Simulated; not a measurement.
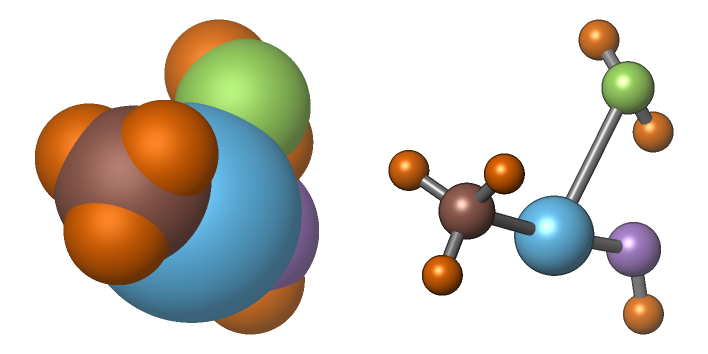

The same structure drawn twice, from different directions. Colours: indium blue, oxygen green, nitrogen purple, hydrogen orange, carbon brown.

The geometry was computed by an optimisation with PBE0-D4/def2-TZVP.

### Which formula does it have?

CH₆InNO, 10 atoms: 1 carbon, 6 hydrogen, 1 indium, 1 nitrogen and 1 oxygen.

### How many bonds of each kind are drawn?

3 C–H, 2 O–H, 1 In–O, 1 C–In, 1 In–N, 1 N–H. Sticks follow a distance rule.

Timing: the PBE0-D4/def2-TZVP run behind this (10 atoms in its input) took 30 s of wall time on 4 threads of Arm Neoverse V1. The host was shared, so the time is rough. The program was a development build.
